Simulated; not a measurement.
# Run report: SiH6SO, molecular dynamics (part 1 of 2)

The run: molecular dynamics of SiH6SO. Method and program: RKS B3LYP/def2-SVP.

It belongs to a series of runs on one base structure; here: dynamics from the highest image of the converged band. Figures and captions count atoms from 1; the log counts them from 0 in places.

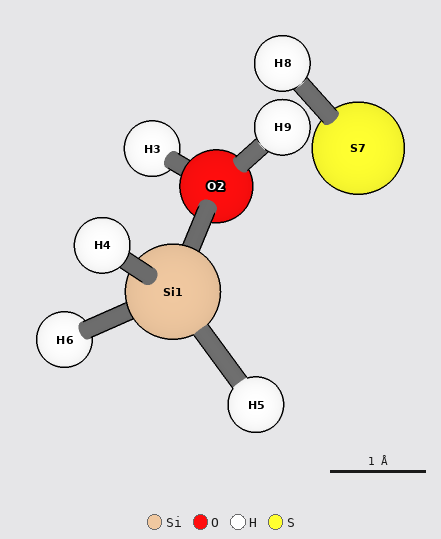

*The starting structure (ball-and-stick view, seen at a tilt; atoms are numbered from 1 in the order of the input).*

Bond lengths as drawn: H–O 0.97 to 1.05 Å, H–S 1.35 Å, H–Si 1.48 to 1.52 Å and O–Si 1.90 Å.

### The input
```yaml
crystal:
  periodic: [false, false, false]
  atoms:
    - { symbol: Si, position_ang: [0.050184, -0.119752, 0.023168] }
    - { symbol: O, position_ang: [-0.612471, -0.623089, 1.733422] }
    - { symbol: H, position_ang: [-1.515322, -0.964426, 1.857752] }
    - { symbol: H, position_ang: [0.251136, -1.082894, -1.09461] }
    - { symbol: H, position_ang: [0.849338, 1.128185, 0.03568] }
    - { symbol: H, position_ang: [-1.356789, 0.364267, -0.268754] }
    - { symbol: S, position_ang: [1.949858, -1.336839, 1.265419] }
    - { symbol: H, position_ang: [1.725971, -2.522223, 0.650776] }
    - { symbol: H, position_ang: [0.205797, -1.199331, 2.051447] }
basis:
  gaussian: { orbitals: def2-SVP }
hamiltonian:
  xc: b3lyp
md:
  timestep: 0.5
  n_steps: 145
  ensemble: nve
  temperature: 300.0
  initial_velocities: maxwell_boltzmann
  seed: 2483
```

Hardware: 1 thread of Arm Neoverse V1, 24 GiB of memory available, shared host.

Launched with:
```bash
dft run input.yaml --threads 1 --pin off --max-ram 2048MiB --backend cpu --events-out ev --progress --plain --runs-dir out
```

### Log
```
Engine: dft, aarch64-unknown-linux-gnu
Functional definition: B3LYP
  parameter a0 = 0.2
  parameter ax = 0.72
  parameter ac = 0.81
  exchange = (1 - a0 - ax)*slater_x + ax*b88_x + a0*exact_x
  correlation = (1 - ac)*vwn_rpa_c + ac*lyp_c
817 factors; integrals over basis functions are off by at most 3.1e-4 eV
mean field evaluation 1: about -20847.8300 eV, gradient 4.0e1 eV
mean field evaluation 2: about -20844.7821 eV, gradient 5.9e1 eV
mean field evaluation 4: about -20850.8032 eV, gradient 2.1e0 eV
mean field evaluation 8: about -20850.8166 eV, gradient 7.8e-2 eV
mean field -20850.81664630 eV, -766.2533785605 hartree, gradient 3.0e-5 eV, S^2 0.000000; 0 other end points of the search recorded, 0 dependent functions left out
the calculation of the forces begins
reference -20850.81687665 eV, -766.2533870256 hartree; 22, 22 occupied and 58, 58 virtual orbitals, 817 factors
md step     0: t =     0.00 fs  T =   300.0 K  F+E_penalty+E_count = -20850.81664630 eV  E_kin = 0.271446 eV  conserved = -20850.54520031 eV  (24 SCF iters)
these checks for a lower state are left out or cut short: starts, cluster_reference, orbital_swaps, neighbouring_geometries, increment
817 factors; integrals over basis functions are off by at most 3.1e-4 eV
mean field evaluation 16: about -20850.8071 eV, gradient 1.1e0 eV
mean field -20850.80894747 eV, -766.2530956335 hartree, gradient 6.3e-5 eV, S^2 0.000000; 0 other end points of the search recorded, 0 dependent functions left out
the calculation of the forces begins
reference -20850.80917879 eV, -766.2531041344 hartree; 22, 22 occupied and 58, 58 virtual orbitals, 817 factors
md step     1: t =     0.50 fs  T =   291.8 K  F+E_penalty+E_count = -20850.80894747 eV  E_kin = 0.263986 eV  conserved = -20850.54496117 eV  (23 SCF iters)
[... from here on the SCF iterations and repeated set-up lines of each step are left out, up to the last step ...]
md step     2: t =     1.00 fs  T =   270.0 K  F+E_penalty+E_count = -20850.78879357 eV  E_kin = 0.244267 eV  conserved = -20850.54452625 eV  (23 SCF iters)
md step     3: t =     1.50 fs  T =   241.7 K  F+E_penalty+E_count = -20850.76277190 eV  E_kin = 0.218704 eV  conserved = -20850.54406766 eV  (24 SCF iters)
md step     4: t =     2.00 fs  T =   214.7 K  F+E_penalty+E_count = -20850.73801400 eV  E_kin = 0.194300 eV  conserved = -20850.54371416 eV  (24 SCF iters)
md step     5: t =     2.50 fs  T =   195.1 K  F+E_penalty+E_count = -20850.72009598 eV  E_kin = 0.176556 eV  conserved = -20850.54354047 eV  (24 SCF iters)
md step     6: t =     3.00 fs  T =   185.9 K  F+E_penalty+E_count = -20850.71177727 eV  E_kin = 0.168203 eV  conserved = -20850.54357454 eV  (24 SCF iters)
md step     7: t =     3.50 fs  T =   186.5 K  F+E_penalty+E_count = -20850.71253699 eV  E_kin = 0.168739 eV  conserved = -20850.54379811 eV  (24 SCF iters)
md step     8: t =     4.00 fs  T =   193.1 K  F+E_penalty+E_count = -20850.71890169 eV  E_kin = 0.174762 eV  conserved = -20850.54413949 eV  (23 SCF iters)
md step     9: t =     4.50 fs  T =   200.2 K  F+E_penalty+E_count = -20850.72564989 eV  E_kin = 0.181181 eV  conserved = -20850.54446914 eV  (23 SCF iters)
md step    10: t =     5.00 fs  T =   202.5 K  F+E_penalty+E_count = -20850.72788463 eV  E_kin = 0.183256 eV  conserved = -20850.54462839 eV  (23 SCF iters)
md step    11: t =     5.50 fs  T =   197.8 K  F+E_penalty+E_count = -20850.72345284 eV  E_kin = 0.178940 eV  conserved = -20850.54451324 eV  (23 SCF iters)
md step    12: t =     6.00 fs  T =   188.1 K  F+E_penalty+E_count = -20850.71439241 eV  E_kin = 0.170206 eV  conserved = -20850.54418606 eV  (23 SCF iters)
md step    13: t =     6.50 fs  T =   179.0 K  F+E_penalty+E_count = -20850.70582948 eV  E_kin = 0.161936 eV  conserved = -20850.54389330 eV  (23 SCF iters)
md step    14: t =     7.00 fs  T =   175.0 K  F+E_penalty+E_count = -20850.70223518 eV  E_kin = 0.158343 eV  conserved = -20850.54389208 eV  (24 SCF iters)
md step    15: t =     7.50 fs  T =   176.2 K  F+E_penalty+E_count = -20850.70366684 eV  E_kin = 0.159462 eV  conserved = -20850.54420450 eV  (24 SCF iters)
md step    16: t =     8.00 fs  T =   177.8 K  F+E_penalty+E_count = -20850.70544918 eV  E_kin = 0.160862 eV  conserved = -20850.54458761 eV  (24 SCF iters)
md step    17: t =     8.50 fs  T =   173.5 K  F+E_penalty+E_count = -20850.70171367 eV  E_kin = 0.156953 eV  conserved = -20850.54476053 eV  (24 SCF iters)
md step    18: t =     9.00 fs  T =   160.2 K  F+E_penalty+E_count = -20850.68959839 eV  E_kin = 0.144973 eV  conserved = -20850.54462492 eV  (24 SCF iters)
md step    19: t =     9.50 fs  T =   139.9 K  F+E_penalty+E_count = -20850.67088885 eV  E_kin = 0.126610 eV  conserved = -20850.54427927 eV  (24 SCF iters)
md step    20: t =    10.00 fs  T =   118.0 K  F+E_penalty+E_count = -20850.65068935 eV  E_kin = 0.106789 eV  conserved = -20850.54390045 eV  (25 SCF iters)
md step    21: t =    10.50 fs  T =   100.7 K  F+E_penalty+E_count = -20850.63477917 eV  E_kin = 0.091147 eV  conserved = -20850.54363175 eV  (24 SCF iters)
md step    22: t =    11.00 fs  T =    92.6 K  F+E_penalty+E_count = -20850.62734826 eV  E_kin = 0.083807 eV  conserved = -20850.54354167 eV  (24 SCF iters)
md step    23: t =    11.50 fs  T =    95.3 K  F+E_penalty+E_count = -20850.62982374 eV  E_kin = 0.086187 eV  conserved = -20850.54363669 eV  (24 SCF iters)
md step    24: t =    12.00 fs  T =   107.0 K  F+E_penalty+E_count = -20850.64068671 eV  E_kin = 0.096800 eV  conserved = -20850.54388688 eV  (24 SCF iters)
md step    25: t =    12.50 fs  T =   123.5 K  F+E_penalty+E_count = -20850.65593956 eV  E_kin = 0.111704 eV  conserved = -20850.54423586 eV  (24 SCF iters)
md step    26: t =    13.00 fs  T =   138.7 K  F+E_penalty+E_count = -20850.67006209 eV  E_kin = 0.125468 eV  conserved = -20850.54459447 eV  (24 SCF iters)
md step    27: t =    13.50 fs  T =   146.6 K  F+E_penalty+E_count = -20850.67752136 eV  E_kin = 0.132690 eV  conserved = -20850.54483167 eV  (24 SCF iters)
md step    28: t =    14.00 fs  T =   143.7 K  F+E_penalty+E_count = -20850.67485820 eV  E_kin = 0.130051 eV  conserved = -20850.54480769 eV  (24 SCF iters)
md step    29: t =    14.50 fs  T =   130.8 K  F+E_penalty+E_count = -20850.66278224 eV  E_kin = 0.118319 eV  conserved = -20850.54446374 eV  (24 SCF iters)
md step    30: t =    15.00 fs  T =   113.8 K  F+E_penalty+E_count = -20850.64687481 eV  E_kin = 0.102943 eV  conserved = -20850.54393159 eV  (24 SCF iters)
md step    31: t =    15.50 fs  T =   101.5 K  F+E_penalty+E_count = -20850.63540592 eV  E_kin = 0.091884 eV  conserved = -20850.54352153 eV  (24 SCF iters)
md step    32: t =    16.00 fs  T =   100.7 K  F+E_penalty+E_count = -20850.63463593 eV  E_kin = 0.091128 eV  conserved = -20850.54350782 eV  (22 SCF iters)
md step    33: t =    16.50 fs  T =   111.5 K  F+E_penalty+E_count = -20850.64478445 eV  E_kin = 0.100901 eV  conserved = -20850.54388356 eV  (24 SCF iters)
md step    34: t =    17.00 fs  T =   127.9 K  F+E_penalty+E_count = -20850.66011358 eV  E_kin = 0.115739 eV  conserved = -20850.54437490 eV  (24 SCF iters)
md step    35: t =    17.50 fs  T =   141.8 K  F+E_penalty+E_count = -20850.67295977 eV  E_kin = 0.128272 eV  conserved = -20850.54468794 eV  (24 SCF iters)
md step    36: t =    18.00 fs  T =   147.5 K  F+E_penalty+E_count = -20850.67818596 eV  E_kin = 0.133474 eV  conserved = -20850.54471151 eV  (24 SCF iters)
md step    37: t =    18.50 fs  T =   144.3 K  F+E_penalty+E_count = -20850.67506282 eV  E_kin = 0.130551 eV  conserved = -20850.54451222 eV  (24 SCF iters)
md step    38: t =    19.00 fs  T =   135.1 K  F+E_penalty+E_count = -20850.66644374 eV  E_kin = 0.122221 eV  conserved = -20850.54422248 eV  (24 SCF iters)
md step    39: t =    19.50 fs  T =   124.7 K  F+E_penalty+E_count = -20850.65677840 eV  E_kin = 0.112823 eV  conserved = -20850.54395514 eV  (24 SCF iters)
md step    40: t =    20.00 fs  T =   117.7 K  F+E_penalty+E_count = -20850.65029885 eV  E_kin = 0.106520 eV  conserved = -20850.54377866 eV  (24 SCF iters)
md step    41: t =    20.50 fs  T =   117.3 K  F+E_penalty+E_count = -20850.64984359 eV  E_kin = 0.106115 eV  conserved = -20850.54372864 eV  (25 SCF iters)
md step    42: t =    21.00 fs  T =   124.2 K  F+E_penalty+E_count = -20850.65622085 eV  E_kin = 0.112399 eV  conserved = -20850.54382183 eV  (24 SCF iters)
md step    43: t =    21.50 fs  T =   136.9 K  F+E_penalty+E_count = -20850.66795257 eV  E_kin = 0.123904 eV  conserved = -20850.54404895 eV  (24 SCF iters)
md step    44: t =    22.00 fs  T =   151.6 K  F+E_penalty+E_count = -20850.68149594 eV  E_kin = 0.137142 eV  conserved = -20850.54435355 eV  (24 SCF iters)
md step    45: t =    22.50 fs  T =   163.2 K  F+E_penalty+E_count = -20850.69224467 eV  E_kin = 0.147631 eV  conserved = -20850.54461338 eV  (24 SCF iters)
md step    46: t =    23.00 fs  T =   167.7 K  F+E_penalty+E_count = -20850.69645894 eV  E_kin = 0.151781 eV  conserved = -20850.54467818 eV  (24 SCF iters)
md step    47: t =    23.50 fs  T =   164.7 K  F+E_penalty+E_count = -20850.69347981 eV  E_kin = 0.149003 eV  conserved = -20850.54447700 eV  (24 SCF iters)
md step    48: t =    24.00 fs  T =   157.5 K  F+E_penalty+E_count = -20850.68662146 eV  E_kin = 0.142494 eV  conserved = -20850.54412735 eV  (23 SCF iters)
md step    49: t =    24.50 fs  T =   151.8 K  F+E_penalty+E_count = -20850.68125589 eV  E_kin = 0.137356 eV  conserved = -20850.54389960 eV  (24 SCF iters)
md step    50: t =    25.00 fs  T =   151.2 K  F+E_penalty+E_count = -20850.68078061 eV  E_kin = 0.136789 eV  conserved = -20850.54399192 eV  (24 SCF iters)
md step    51: t =    25.50 fs  T =   154.1 K  F+E_penalty+E_count = -20850.68375579 eV  E_kin = 0.139426 eV  conserved = -20850.54432976 eV  (24 SCF iters)
md step    52: t =    26.00 fs  T =   155.1 K  F+E_penalty+E_count = -20850.68500008 eV  E_kin = 0.140362 eV  conserved = -20850.54463812 eV  (24 SCF iters)
md step    53: t =    26.50 fs  T =   149.1 K  F+E_penalty+E_count = -20850.67963928 eV  E_kin = 0.134946 eV  conserved = -20850.54469278 eV  (24 SCF iters)
md step    54: t =    27.00 fs  T =   134.9 K  F+E_penalty+E_count = -20850.66653866 eV  E_kin = 0.122070 eV  conserved = -20850.54446847 eV  (24 SCF iters)
md step    55: t =    27.50 fs  T =   115.8 K  F+E_penalty+E_count = -20850.64885629 eV  E_kin = 0.104761 eV  conserved = -20850.54409493 eV  (24 SCF iters)
md step    56: t =    28.00 fs  T =    97.8 K  F+E_penalty+E_count = -20850.63219076 eV  E_kin = 0.088452 eV  conserved = -20850.54373874 eV  (24 SCF iters)
md step    57: t =    28.50 fs  T =    86.8 K  F+E_penalty+E_count = -20850.62202196 eV  E_kin = 0.078498 eV  conserved = -20850.54352394 eV  (24 SCF iters)
md step    58: t =    29.00 fs  T =    86.4 K  F+E_penalty+E_count = -20850.62171106 eV  E_kin = 0.078202 eV  conserved = -20850.54350949 eV  (22 SCF iters)
md step    59: t =    29.50 fs  T =    97.0 K  F+E_penalty+E_count = -20850.63148686 eV  E_kin = 0.087787 eV  conserved = -20850.54369937 eV  (22 SCF iters)
md step    60: t =    30.00 fs  T =   115.3 K  F+E_penalty+E_count = -20850.64834459 eV  E_kin = 0.104291 eV  conserved = -20850.54405333 eV  (24 SCF iters)
md step    61: t =    30.50 fs  T =   135.1 K  F+E_penalty+E_count = -20850.66670883 eV  E_kin = 0.122220 eV  conserved = -20850.54448867 eV  (24 SCF iters)
md step    62: t =    31.00 fs  T =   149.1 K  F+E_penalty+E_count = -20850.67981914 eV  E_kin = 0.134943 eV  conserved = -20850.54487602 eV  (24 SCF iters)
md step    63: t =    31.50 fs  T =   151.2 K  F+E_penalty+E_count = -20850.68183500 eV  E_kin = 0.136780 eV  conserved = -20850.54505456 eV  (25 SCF iters)
md step    64: t =    32.00 fs  T =   138.6 K  F+E_penalty+E_count = -20850.67034489 eV  E_kin = 0.125452 eV  conserved = -20850.54489258 eV  (25 SCF iters)
md step    65: t =    32.50 fs  T =   114.8 K  F+E_penalty+E_count = -20850.64826303 eV  E_kin = 0.103865 eV  conserved = -20850.54439825 eV  (25 SCF iters)
md step    66: t =    33.00 fs  T =    88.1 K  F+E_penalty+E_count = -20850.62349694 eV  E_kin = 0.079705 eV  conserved = -20850.54379163 eV  (24 SCF iters)
md step    67: t =    33.50 fs  T =    68.6 K  F+E_penalty+E_count = -20850.60548747 eV  E_kin = 0.062080 eV  conserved = -20850.54340721 eV  (24 SCF iters)
md step    68: t =    34.00 fs  T =    62.7 K  F+E_penalty+E_count = -20850.60018903 eV  E_kin = 0.056744 eV  conserved = -20850.54344547 eV  (22 SCF iters)
md step    69: t =    34.50 fs  T =    69.9 K  F+E_penalty+E_count = -20850.60709931 eV  E_kin = 0.063286 eV  conserved = -20850.54381333 eV  (24 SCF iters)
md step    70: t =    35.00 fs  T =    84.4 K  F+E_penalty+E_count = -20850.62058412 eV  E_kin = 0.076348 eV  conserved = -20850.54423646 eV  (24 SCF iters)
md step    71: t =    35.50 fs  T =    98.9 K  F+E_penalty+E_count = -20850.63394876 eV  E_kin = 0.089457 eV  conserved = -20850.54449220 eV  (24 SCF iters)
md step    72: t =    36.00 fs  T =   108.7 K  F+E_penalty+E_count = -20850.64290290 eV  E_kin = 0.098381 eV  conserved = -20850.54452196 eV  (24 SCF iters)
md step    73: t =    36.50 fs  T =   113.0 K  F+E_penalty+E_count = -20850.64663574 eV  E_kin = 0.102247 eV  conserved = -20850.54438864 eV  (24 SCF iters)
md step    74: t =    37.00 fs  T =   113.6 K  F+E_penalty+E_count = -20850.64696773 eV  E_kin = 0.102774 eV  conserved = -20850.54419401 eV  (24 SCF iters)
md step    75: t =    37.50 fs  T =   113.6 K  F+E_penalty+E_count = -20850.64679593 eV  E_kin = 0.102770 eV  conserved = -20850.54402629 eV  (24 SCF iters)
md step    76: t =    38.00 fs  T =   115.7 K  F+E_penalty+E_count = -20850.64866040 eV  E_kin = 0.104712 eV  conserved = -20850.54394807 eV  (24 SCF iters)
md step    77: t =    38.50 fs  T =   121.3 K  F+E_penalty+E_count = -20850.65371844 eV  E_kin = 0.109727 eV  conserved = -20850.54399156 eV  (24 SCF iters)
md step    78: t =    39.00 fs  T =   129.4 K  F+E_penalty+E_count = -20850.66122556 eV  E_kin = 0.117072 eV  conserved = -20850.54415350 eV  (24 SCF iters)
md step    79: t =    39.50 fs  T =   137.3 K  F+E_penalty+E_count = -20850.66863379 eV  E_kin = 0.124251 eV  conserved = -20850.54438237 eV  (24 SCF iters)
md step    80: t =    40.00 fs  T =   141.4 K  F+E_penalty+E_count = -20850.67247343 eV  E_kin = 0.127902 eV  conserved = -20850.54457113 eV  (24 SCF iters)
md step    81: t =    40.50 fs  T =   138.7 K  F+E_penalty+E_count = -20850.67006007 eV  E_kin = 0.125477 eV  conserved = -20850.54458340 eV  (26 SCF iters)
md step    82: t =    41.00 fs  T =   129.6 K  F+E_penalty+E_count = -20850.66157649 eV  E_kin = 0.117250 eV  conserved = -20850.54432651 eV  (24 SCF iters)
md step    83: t =    41.50 fs  T =   118.8 K  F+E_penalty+E_count = -20850.65132494 eV  E_kin = 0.107460 eV  conserved = -20850.54386538 eV  (24 SCF iters)
md step    84: t =    42.00 fs  T =   113.9 K  F+E_penalty+E_count = -20850.64654792 eV  E_kin = 0.103089 eV  conserved = -20850.54345897 eV  (24 SCF iters)
md step    85: t =    42.50 fs  T =   121.6 K  F+E_penalty+E_count = -20850.65345128 eV  E_kin = 0.110044 eV  conserved = -20850.54340733 eV  (22 SCF iters)
md step    86: t =    43.00 fs  T =   142.6 K  F+E_penalty+E_count = -20850.67277727 eV  E_kin = 0.128985 eV  conserved = -20850.54379181 eV  (24 SCF iters)
md step    87: t =    43.50 fs  T =   170.5 K  F+E_penalty+E_count = -20850.69863771 eV  E_kin = 0.154249 eV  conserved = -20850.54438862 eV  (24 SCF iters)
md step    88: t =    44.00 fs  T =   195.6 K  F+E_penalty+E_count = -20850.72181551 eV  E_kin = 0.176954 eV  conserved = -20850.54486165 eV  (24 SCF iters)
md step    89: t =    44.50 fs  T =   209.8 K  F+E_penalty+E_count = -20850.73481338 eV  E_kin = 0.189806 eV  conserved = -20850.54500724 eV  (23 SCF iters)
md step    90: t =    45.00 fs  T =   210.3 K  F+E_penalty+E_count = -20850.73507827 eV  E_kin = 0.190252 eV  conserved = -20850.54482666 eV  (23 SCF iters)
md step    91: t =    45.50 fs  T =   199.7 K  F+E_penalty+E_count = -20850.72517074 eV  E_kin = 0.180724 eV  conserved = -20850.54444691 eV  (23 SCF iters)
md step    92: t =    46.00 fs  T =   184.4 K  F+E_penalty+E_count = -20850.71088514 eV  E_kin = 0.166858 eV  conserved = -20850.54402715 eV  (23 SCF iters)
md step    93: t =    46.50 fs  T =   171.4 K  F+E_penalty+E_count = -20850.69875415 eV  E_kin = 0.155049 eV  conserved = -20850.54370526 eV  (24 SCF iters)
md step    94: t =    47.00 fs  T =   166.1 K  F+E_penalty+E_count = -20850.69382533 eV  E_kin = 0.150248 eV  conserved = -20850.54357702 eV  (24 SCF iters)
md step    95: t =    47.50 fs  T =   170.7 K  F+E_penalty+E_count = -20850.69810488 eV  E_kin = 0.154420 eV  conserved = -20850.54368456 eV  (24 SCF iters)
md step    96: t =    48.00 fs  T =   183.4 K  F+E_penalty+E_count = -20850.70990278 eV  E_kin = 0.165902 eV  conserved = -20850.54400100 eV  (24 SCF iters)
md step    97: t =    48.50 fs  T =   198.8 K  F+E_penalty+E_count = -20850.72429879 eV  E_kin = 0.179875 eV  conserved = -20850.54442404 eV  (24 SCF iters)
md step    98: t =    49.00 fs  T =   210.0 K  F+E_penalty+E_count = -20850.73481903 eV  E_kin = 0.190035 eV  conserved = -20850.54478416 eV  (24 SCF iters)
md step    99: t =    49.50 fs  T =   211.3 K  F+E_penalty+E_count = -20850.73610663 eV  E_kin = 0.191211 eV  conserved = -20850.54489560 eV  (24 SCF iters)
md step   100: t =    50.00 fs  T =   201.2 K  F+E_penalty+E_count = -20850.72674585 eV  E_kin = 0.182091 eV  conserved = -20850.54465528 eV  (24 SCF iters)
md step   101: t =    50.50 fs  T =   184.0 K  F+E_penalty+E_count = -20850.71067795 eV  E_kin = 0.166518 eV  conserved = -20850.54415978 eV  (24 SCF iters)
md step   102: t =    51.00 fs  T =   167.8 K  F+E_penalty+E_count = -20850.69557769 eV  E_kin = 0.151869 eV  conserved = -20850.54370832 eV  (24 SCF iters)
md step   103: t =    51.50 fs  T =   159.9 K  F+E_penalty+E_count = -20850.68831645 eV  E_kin = 0.144713 eV  conserved = -20850.54360299 eV  (25 SCF iters)
md step   104: t =    52.00 fs  T =   162.0 K  F+E_penalty+E_count = -20850.69050783 eV  E_kin = 0.146621 eV  conserved = -20850.54388716 eV  (24 SCF iters)
md step   105: t =    52.50 fs  T =   169.7 K  F+E_penalty+E_count = -20850.69784279 eV  E_kin = 0.153523 eV  conserved = -20850.54432017 eV  (24 SCF iters)
md step   106: t =    53.00 fs  T =   175.7 K  F+E_penalty+E_count = -20850.70361960 eV  E_kin = 0.159015 eV  conserved = -20850.54460454 eV  (24 SCF iters)
md step   107: t =    53.50 fs  T =   175.3 K  F+E_penalty+E_count = -20850.70320312 eV  E_kin = 0.158592 eV  conserved = -20850.54461067 eV  (24 SCF iters)
md step   108: t =    54.00 fs  T =   167.7 K  F+E_penalty+E_count = -20850.69614640 eV  E_kin = 0.151748 eV  conserved = -20850.54439799 eV  (24 SCF iters)
md step   109: t =    54.50 fs  T =   156.2 K  F+E_penalty+E_count = -20850.68546843 eV  E_kin = 0.141359 eV  conserved = -20850.54410922 eV  (24 SCF iters)
md step   110: t =    55.00 fs  T =   145.5 K  F+E_penalty+E_count = -20850.67552754 eV  E_kin = 0.131653 eV  conserved = -20850.54387491 eV  (24 SCF iters)
md step   111: t =    55.50 fs  T =   139.5 K  F+E_penalty+E_count = -20850.66996382 eV  E_kin = 0.126190 eV  conserved = -20850.54377365 eV  (24 SCF iters)
md step   112: t =    56.00 fs  T =   139.9 K  F+E_penalty+E_count = -20850.67039610 eV  E_kin = 0.126564 eV  conserved = -20850.54383197 eV  (24 SCF iters)
```

Cost: the B3LYP/def2-SVP dynamics run behind this (9 atoms in its input) took 5.9 min (wall time) on one thread of Arm Neoverse V1. The machine was shared with other jobs. The program was a development build.
